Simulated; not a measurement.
# States layer by layer in Si/Ta(100)

The density of states of Si/Ta(100), projected onto the atoms of each layer (PBE, 5 × 5 k-points in the plane). Symbols along the top name the layers, the dashed line is the Fermi level. The brightest or darkest 1 % of values share one colour.

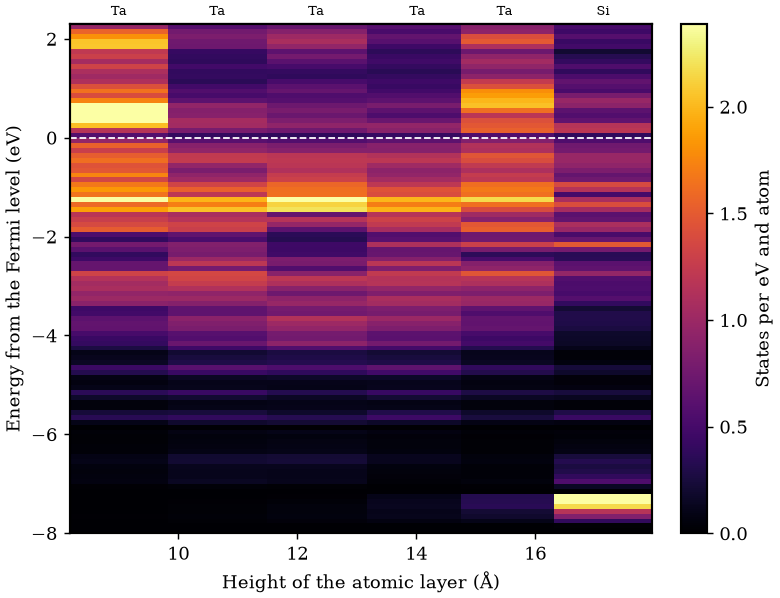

Within 1 eV of the Fermi level the Ta layer at 9.0 Å has the most states, 1.75 per eV and atom, and several layers, among them the Si one at 17.1 Å, the fewest, 0.82. There is one Si atom to 43.8 Å² of surface. Si sits on the upper face alone, at bridge sites; whether it would rather sit elsewhere isn't told here. The lower face is bare. Only some of the empty bands were computed, so the map stops below the last of them and may lack states near its top. Spin–orbit coupling is left out.

Run time: 9.6 min on 4 threads of Arm Neoverse V1, shared host (relaxation of atoms and DOS, PBE, Ta20Si, 21 atoms, k-mesh 5×5×1, cutoff 420 eV).
